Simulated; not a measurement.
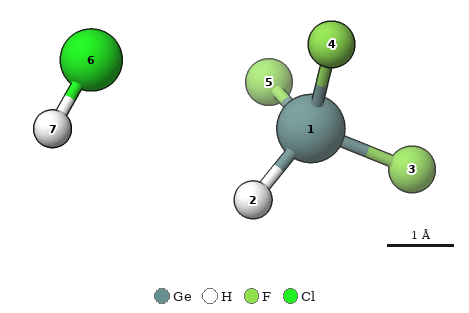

*The structure as given in the input (ball-and-stick view, seen at a tilt; atoms are numbered from 1 in the order of the input). Sticks mark near contacts.*

## Nudged elastic band of GeH₂ClF₃

- system: GeH₂ClF₃
- method: RKS B3LYP/def2-SVP

It belongs to a series of runs on one base structure; here: band between the two ends. Figures and captions count atoms from 1; the log counts them from 0 in places.

**Input file**
```yaml
crystal:
  periodic: [false, false, false]
  atoms:
    - { symbol: Ge, position_ang: [0.395215, 0.0, -0.183495] }
    - { symbol: H, position_ang: [0.45711, 0.0, 1.332612] }
    - { symbol: F, position_ang: [1.977078, 0.0, -0.867441] }
    - { symbol: F, position_ang: [-0.393352, 1.382066, -0.836351] }
    - { symbol: F, position_ang: [-0.393352, -1.382066, -0.836351] }
    - { symbol: Cl, position_ang: [-2.833817, 0.0, 1.542143] }
    - { symbol: H, position_ang: [-2.578981, 0.0, 2.807685] }
basis:
  gaussian: { orbitals: def2-SVP }
hamiltonian:
  xc: b3lyp
neb:
  order_check: false
  images: 9
  f_tol: 0.05
  max_iterations: 60
  final_atoms:
    - { symbol: Ge, position_ang: [-0.54918398, -5.53e-06, -0.8043839] }
    - { symbol: H, position_ang: [-0.09560795, 1.035e-05, 3.09436884] }
    - { symbol: F, position_ang: [0.3811649, -1.521e-05, 0.63798388] }
    - { symbol: F, position_ang: [-0.09315484, 1.38205052, -1.70681878] }
    - { symbol: F, position_ang: [-0.09313851, -1.38203848, -1.70684787] }
    - { symbol: Cl, position_ang: [-2.61968971, -2.128e-05, -0.38275302] }
    - { symbol: H, position_ang: [-0.3004889, 1.962e-05, 3.82725286] }
  initial_path:
    images:
      - { positions_ang: [[0.395215, 0.0, -0.183495], [0.45711, 0.0, 1.332612], [1.977078, 0.0, -0.867441], [-0.393352, 1.382066, -0.836351], [-0.393352, -1.382066, -0.836351], [-2.833817, 0.0, 1.542143], [-2.578981, 0.0, 2.807685]] }
      - { positions_ang: [[0.31844067, 0.0, -0.14413977], [0.35759813, 0.0, 1.44860462], [1.90370311, 0.0, -0.79449814], [-0.46756434, 1.3798328, -0.78257705], [-0.46756434, -1.3798328, -0.78257705], [-2.74721925, 0.0, 1.38219398], [-2.26749298, 0.0, 2.63179541]] }
      - { positions_ang: [[0.24166635, 0.0, -0.10478453], [0.25808625, 0.0, 1.56459725], [1.83032822, 0.0, -0.72155528], [-0.54177668, 1.3775996, -0.72880311], [-0.54177668, -1.3775996, -0.72880311], [-2.6606215, 0.0, 1.22224496], [-1.95600495, 0.0, 2.45590581]] }
      - { positions_ang: [[0.16489202, 0.0, -0.0654293], [0.15857438, 0.0, 1.68058987], [1.75695333, 0.0, -0.64861243], [-0.61598902, 1.3753664, -0.67502916], [-0.61598902, -1.3753664, -0.67502916], [-2.57402375, 0.0, 1.06229595], [-1.64451693, 0.0, 2.28001622]] }
      - { positions_ang: [[0.0881177, 0.0, -0.02607406], [0.0590625, 0.0, 1.7965825], [1.68357844, 0.0, -0.57566957], [-0.69020136, 1.3731332, -0.62125521], [-0.69020136, -1.3731332, -0.62125521], [-2.487426, 0.0, 0.90234693], [-1.33302891, 0.0, 2.10412663]] }
      - { positions_ang: [[0.01134337, 0.0, 0.01328117], [-0.04044937, 0.0, 1.91257512], [1.61020355, 0.0, -0.50272671], [-0.76441371, 1.3709, -0.56748127], [-0.76441371, -1.3709, -0.56748127], [-2.40082825, 0.0, 0.74239791], [-1.02154089, 0.0, 1.92823704]] }
      - { positions_ang: [[-0.1007621, -1.11e-06, -0.15025184], [-0.05148109, 2.07e-06, 2.14893387], [1.36439582, -3.04e-06, -0.27458459], [-0.63016193, 1.3731301, -0.79534877], [-0.63015867, -1.3731277, -0.79535459], [-2.44460054, -4.26e-06, 0.51736773], [-0.87733049, 3.92e-06, 2.3080402]] }
      - { positions_ang: [[-0.21286757, -2.21e-06, -0.31378486], [-0.0625128, 4.14e-06, 2.38529261], [1.11858809, -6.08e-06, -0.04644247], [-0.49591016, 1.37536021, -1.02321627], [-0.49590363, -1.37535539, -1.02322791], [-2.48837283, -8.51e-06, 0.29233754], [-0.73312009, 7.85e-06, 2.68784337]] }
      - { positions_ang: [[-0.32497304, -3.32e-06, -0.47731787], [-0.07354452, 6.21e-06, 2.62165135], [0.87278036, -9.12e-06, 0.18169964], [-0.36165839, 1.37759031, -1.25108377], [-0.36164859, -1.37758309, -1.25110123], [-2.53214512, -1.277e-05, 0.06730735], [-0.58890969, 1.177e-05, 3.06764653]] }
      - { positions_ang: [[-0.43707851, -4.43e-06, -0.64085088], [-0.08457624, 8.28e-06, 2.85801009], [0.62697263, -1.217e-05, 0.40984176], [-0.22740662, 1.37982042, -1.47895128], [-0.22739355, -1.37981078, -1.47897455], [-2.57591741, -1.702e-05, -0.15772284], [-0.4446993, 1.57e-05, 3.44744969]] }
      - { positions_ang: [[-0.54918398, -5.53e-06, -0.8043839], [-0.09560795, 1.035e-05, 3.09436884], [0.3811649, -1.521e-05, 0.63798388], [-0.09315484, 1.38205052, -1.70681878], [-0.09313851, -1.38203848, -1.70684787], [-2.61968971, -2.128e-05, -0.38275302], [-0.3004889, 1.962e-05, 3.82725286]] }
```

Hardware: 2 threads of Arm Neoverse V2, 24 GiB of memory available, shared host.

Launch command:
```bash
dft run input.yaml --threads 2 --pin off --max-ram 3072MiB --backend cpu --events-out ev --progress --plain --runs-dir out
```

**Output**
```
Engine: dft, aarch64-unknown-linux-gnu
Functional definition: B3LYP
  parameter a0 = 0.2
  parameter ax = 0.72
  parameter ac = 0.81
  exchange = (1 - a0 - ax)*slater_x + ax*b88_x + a0*exact_x
  correlation = (1 - ac)*vwn_rpa_c + ac*lyp_c
1038 factors; integrals over basis functions are off by at most 3.5e-4 eV
mean field evaluation 1: about -77206.1493 eV, gradient 5.7e1 eV
mean field evaluation 2: about -77196.1462 eV, gradient 1.0e2 eV
mean field evaluation 4: about -77211.0032 eV, gradient 1.3e0 eV
mean field evaluation 8: about -77211.0220 eV, gradient 4.2e-2 eV
mean field -77211.02197822 eV, -2837.4527221891 hartree, gradient 3.3e-5 eV, S^2 0.000000; 0 other end points of the search recorded, 0 dependent functions left out
the calculation of the forces begins
reference -77211.02221111 eV, -2837.4527307476 hartree; 39, 39 occupied and 63, 63 virtual orbitals, 1038 factors
1028 factors; integrals over basis functions are off by at most 4.0e-4 eV
mean field evaluation 16: about -77206.2481 eV, gradient 5.7e1 eV
mean field -77211.30188177 eV, -2837.4630084550 hartree, gradient 4.2e-5 eV, S^2 0.000000; 0 other end points of the search recorded, 0 dependent functions left out
[... from here on the field's lines of each further geometry are left out, up to the last ...]
NEB iter   1: max|band force component| = 3.302e1 eV/Å  barrier→ = 6.3760 eV  barrier← = 6.6559 eV  Δτ_max = 0.2000 Å  (299 SCF iters)
NEB iter   2: max|band force component| = 9.892e0 eV/Å  barrier→ = 2.4668 eV  barrier← = 2.7467 eV  Δτ_max = 0.2000 Å  (291 SCF iters)
NEB iter   3: max|band force component| = 4.110e0 eV/Å  barrier→ = 2.0073 eV  barrier← = 2.2872 eV  Δτ_max = 0.2000 Å  (271 SCF iters)
NEB iter   4: max|band force component| = 2.212e0 eV/Å  barrier→ = 1.9722 eV  barrier← = 2.2521 eV  Δτ_max = 0.2000 Å  (275 SCF iters)
NEB iter   5: max|band force component| = 2.906e0 eV/Å  barrier→ = 2.0765 eV  barrier← = 2.3564 eV  Δτ_max = 0.0996 Å  (278 SCF iters)
NEB iter   6: max|band force component| = 1.307e0 eV/Å  barrier→ = 1.9070 eV  barrier← = 2.1869 eV  Δτ_max = 0.0968 Å  (264 SCF iters)
NEB iter   7: max|band force component| = 9.468e-1 eV/Å  barrier→ = 1.8694 eV  barrier← = 2.1493 eV  Δτ_max = 0.1061 Å  (266 SCF iters)
NEB iter   8: max|band force component| = 1.603e0 eV/Å  barrier→ = 1.8730 eV  barrier← = 2.1529 eV  Δτ_max = 0.0532 Å  (257 SCF iters)
NEB iter   9: max|band force component| = 7.530e-1 eV/Å  barrier→ = 1.8867 eV  barrier← = 2.1666 eV  CI = image 4  Δτ_max = 0.1067 Å  (239 SCF iters)
NEB iter  10: max|band force component| = 5.971e-1 eV/Å  barrier→ = 1.9323 eV  barrier← = 2.2122 eV  CI = image 4  Δτ_max = 0.1041 Å  (259 SCF iters)
NEB iter  11: max|band force component| = 2.149e-1 eV/Å  barrier→ = 1.9256 eV  barrier← = 2.2055 eV  CI = image 4  Δτ_max = 0.0160 Å  (259 SCF iters)
NEB iter  12: max|band force component| = 6.100e-2 eV/Å  barrier→ = 1.9245 eV  barrier← = 2.2044 eV  CI = image 4  Δτ_max = 0.0053 Å  (217 SCF iters)
the calculation of the forces begins
reference -77211.29981285 eV, -2837.4629324236 hartree; 39, 39 occupied and 63, 63 virtual orbitals, 1028 factors
1040 factors; integrals over basis functions are off by at most 6.5e-4 eV
mean field evaluation 1056: about -77209.0976 eV, gradient 7.4e-3 eV
mean field -77209.09755391 eV, -2837.3820009004 hartree, gradient 2.3e-5 eV, S^2 0.000000; 1 other end points of the search recorded, 0 dependent functions left out
the calculation of the forces begins
reference -77209.09775714 eV, -2837.3820083688 hartree; 39, 39 occupied and 63, 63 virtual orbitals, 1040 factors
NEB iter  13: max|band force component| = 2.633e-2 eV/Å  barrier→ = 1.9244 eV  barrier← = 2.2043 eV  CI = image 4  Δτ_max = 0.0000 Å  (439 SCF iters)
```

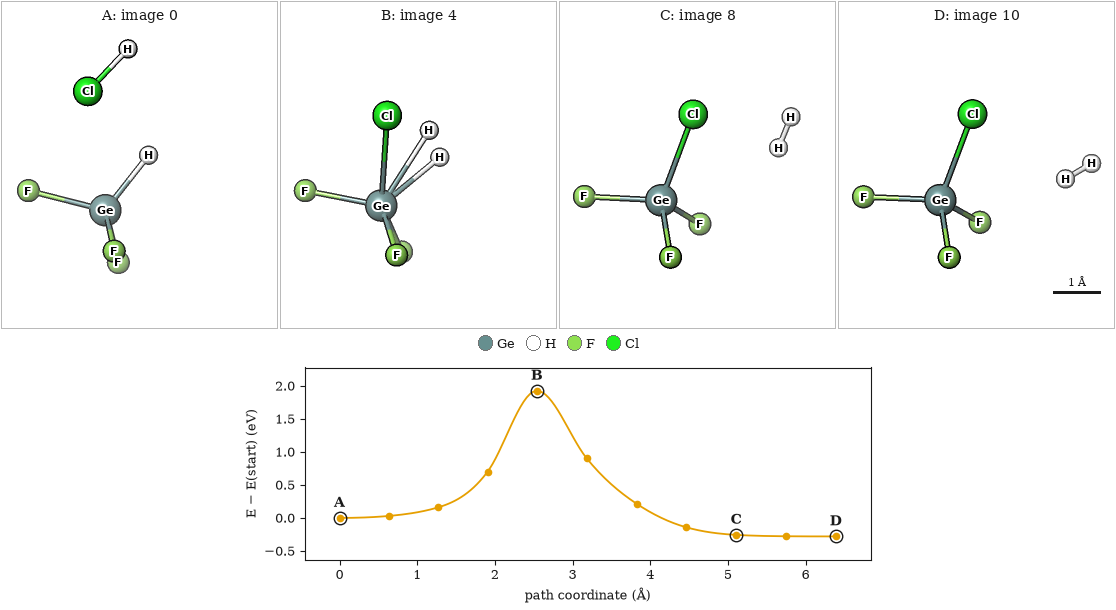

*Images of the last band (counted from 0; ball-and-stick, seen at a tilt) above the energy along the path; the line is a cubic interpolation that uses the forces.*

The highest image is number 4, 1.924 eV above the start and 2.204 eV above the end (the climbing image); the end lies 0.280 eV below the start. The path is 6.39 Å long. The band converged in 13 iterations.

```
Total energy: -77209.09775714 eV, -2837.3820083688 hartree
Atom 0 at    -0.269503    -0.000001    -0.000287 Å, force     0.001375     0.000002    -0.003414 eV/Å
Atom 1 at     0.049602     0.000005     1.725617 Å, force    -0.004233    -0.000000    -0.001545 eV/Å
Atom 2 at     1.460175    -0.000003    -0.121664 Å, force     0.004989     0.000000     0.000639 eV/Å
Atom 3 at    -0.633066     1.472237    -0.805296 Å, force    -0.000822    -0.004811     0.000714 eV/Å
Atom 4 at    -0.633067    -1.472236    -0.805302 Å, force    -0.000822     0.004809     0.000713 eV/Å
Atom 5 at    -2.423747    -0.000005     1.143840 Å, force    -0.004836     0.000000     0.001602 eV/Å
Atom 6 at    -0.920492     0.000003     1.821894 Å, force     0.004349    -0.000000     0.001291 eV/Å
Dipole moment:    -0.017585     0.000001     0.474423 e Å
this run last wrote the band of iteration 13 to [file]
```

**The last band as extended XYZ (Å, eV, eV/Å)**
```
7
Properties=species:S:1:pos:R:3:forces:R:3 image=0 energy=-77211.02198
Ge    0.3952    0.0000   -0.1835   -0.0072   0.0000  -0.0138
H     0.4571    0.0000    1.3326    0.0030   0.0000   0.0036
F     1.9771    0.0000   -0.8674   -0.0042   0.0000   0.0018
F    -0.3934    1.3821   -0.8364    0.0044  -0.0018   0.0048
F    -0.3934   -1.3821   -0.8364    0.0044   0.0018   0.0048
Cl   -2.8338    0.0000    1.5421    0.0013   0.0000   0.0025
H    -2.5790    0.0000    2.8077   -0.0018   0.0000  -0.0037
7
Properties=species:S:1:pos:R:3:forces:R:3 image=1 energy=-77210.99197
Ge    0.2846    0.0000   -0.1117    0.0182   0.0000  -0.0130
H     0.2961    0.0000    1.4063    0.0200   0.0000  -0.0120
F     1.8996    0.0000   -0.7120    0.0133   0.0000  -0.0267
F    -0.4642    1.3876   -0.7964    0.0140  -0.0004  -0.0080
F    -0.4642   -1.3876   -0.7964    0.0140   0.0004  -0.0080
Cl   -2.8135    0.0000    1.4444   -0.0102   0.0000   0.0031
H    -2.1085    0.0000    2.5246   -0.0693   0.0000   0.0646
7
Properties=species:S:1:pos:R:3:forces:R:3 image=2 energy=-77210.86189
Ge    0.1763    0.0000   -0.0404    0.1160   0.0000  -0.0313
H     0.1777    0.0000    1.4805    0.0406   0.0000  -0.0519
F     1.8195    0.0000   -0.5470    0.0909   0.0000  -0.1387
F    -0.5443    1.3895   -0.7490    0.0449  -0.0122   0.0068
F    -0.5443   -1.3895   -0.7490    0.0449   0.0122   0.0068
Cl   -2.7589    0.0000    1.4165   -0.1305   0.0000   0.0588
H    -1.6961    0.0000    2.1471   -0.2067   0.0000   0.1495
7
Properties=species:S:1:pos:R:3:forces:R:3 image=3 energy=-77210.32270
Ge   -0.0175    0.0000    0.0179    0.6698   0.0000   0.0504
H     0.1042    0.0000    1.5668    0.1606   0.0000  -0.4286
F     1.6653    0.0000   -0.3022    0.5318   0.0000  -0.4891
F    -0.6221    1.4112   -0.7622    0.0207  -0.1612   0.1156
F    -0.6221   -1.4112   -0.7622    0.0207   0.1612   0.1156
Cl   -2.5328    0.0000    1.3147   -0.2877   0.0000   0.4648
H    -1.3452    0.0000    1.8861   -1.1158   0.0000   0.1713
7
Properties=species:S:1:pos:R:3:forces:R:3 image=4 energy=-77209.09755
Ge   -0.2695    0.0000   -0.0003    0.0014   0.0000  -0.0034
H     0.0496    0.0000    1.7256   -0.0042   0.0000  -0.0015
F     1.4602    0.0000   -0.1217    0.0050   0.0000   0.0006
F    -0.6331    1.4722   -0.8053   -0.0008  -0.0048   0.0007
F    -0.6331   -1.4722   -0.8053   -0.0008   0.0048   0.0007
Cl   -2.4237    0.0000    1.1438   -0.0048   0.0000   0.0016
H    -0.9205    0.0000    1.8219    0.0043   0.0000   0.0013
7
Properties=species:S:1:pos:R:3:forces:R:3 image=5 energy=-77210.12020
Ge   -0.4767    0.0000   -0.1197   -0.5352   0.0001  -0.2691
H     0.1496    0.0000    1.9460    0.2605   0.0000   0.5266
F     1.2550    0.0000    0.0602   -0.4845   0.0000   0.4110
F    -0.6235    1.5013   -0.9334    0.0009   0.0874  -0.3230
F    -0.6235   -1.5013   -0.9334    0.0009  -0.0874  -0.3231
Cl   -2.4321    0.0000    0.9121   -0.0133   0.0000  -0.5244
H    -0.6190    0.0000    2.0271    0.7708   0.0000   0.5020
7
Properties=species:S:1:pos:R:3:forces:R:3 image=6 energy=-77210.80658
Ge   -0.5166    0.0000   -0.2913   -0.1076  -0.0001  -0.2232
H     0.1304    0.0000    2.2525    0.1256   0.0000   0.3252
F     1.0927    0.0000    0.3251   -0.2266   0.0000   0.1706
F    -0.5199    1.4658   -1.1790    0.0034  -0.0453  -0.2912
F    -0.5199   -1.4658   -1.1790    0.0034   0.0454  -0.2911
Cl   -2.4158    0.0000    0.6922    0.0580   0.0000  -0.0860
H    -0.6211    0.0000    2.3382    0.1438   0.0000   0.3957
7
Properties=species:S:1:pos:R:3:forces:R:3 image=7 energy=-77211.16418
Ge   -0.5055    0.0000   -0.4628   -0.0199   0.0000  -0.0954
H     0.0643    0.0000    2.5653    0.0248   0.0000   0.1468
F     0.9365    0.0000    0.4668   -0.0805   0.0000   0.0275
F    -0.4057    1.4134   -1.4242    0.0099  -0.0263  -0.1294
F    -0.4057   -1.4134   -1.4242    0.0099   0.0263  -0.1294
Cl   -2.3724    0.0000    0.5385    0.0281   0.0000  -0.0184
H    -0.6815    0.0000    2.6995    0.0277   0.0000   0.1984
7
Properties=species:S:1:pos:R:3:forces:R:3 image=8 energy=-77211.27880
Ge   -0.4911    0.0000   -0.6196   -0.0007   0.0000  -0.0235
H    -0.0231    0.0000    2.7965    0.0001   0.0000   0.0227
F     0.8145    0.0000    0.4932   -0.0120   0.0000  -0.0039
F    -0.3042    1.3869   -1.6068    0.0029  -0.0056  -0.0171
F    -0.3042   -1.3869   -1.6068    0.0029   0.0056  -0.0171
Cl   -2.3766    0.0000    0.3338   -0.0027   0.0000  -0.0137
H    -0.6855    0.0000    3.1686    0.0096   0.0000   0.0526
7
Properties=species:S:1:pos:R:3:forces:R:3 image=9 energy=-77211.29958
Ge   -0.5044    0.0000   -0.7317    0.0006   0.0000  -0.0032
H    -0.1341    0.0000    2.9266   -0.0001   0.0000   0.0014
F     0.6501    0.0000    0.5379   -0.0037   0.0000  -0.0002
F    -0.2029    1.3828   -1.6957    0.0006  -0.0017   0.0003
F    -0.2029   -1.3828   -1.6957    0.0006   0.0017   0.0003
Cl   -2.4769    0.0000    0.0235   -0.0023   0.0000  -0.0050
H    -0.4991    0.0000    3.5939    0.0043   0.0000   0.0064
7
Properties=species:S:1:pos:R:3:forces:R:3 image=10 energy=-77211.30188
Ge   -0.5492    0.0000   -0.8044   -0.0035   0.0000   0.0068
H    -0.0956    0.0000    3.0944   -0.0022   0.0000   0.0046
F     0.3812    0.0000    0.6380   -0.0070   0.0000  -0.0126
F    -0.0932    1.3821   -1.7068   -0.0015  -0.0025   0.0044
F    -0.0931   -1.3820   -1.7068   -0.0015   0.0025   0.0044
Cl   -2.6197    0.0000   -0.3828    0.0134   0.0000  -0.0032
H    -0.3005    0.0000    3.8273    0.0022   0.0000  -0.0045
```

**Summary**

- outcome: converged
- highest image above the start: 1.924 eV
- highest image above the end: 2.204 eV
- wall time: 4.4 min (CPU time 8.6 min)
- peak memory: 0.24 GiB

**Remarks**

Whether the highest image is a saddle point, and of what order, was not checked.
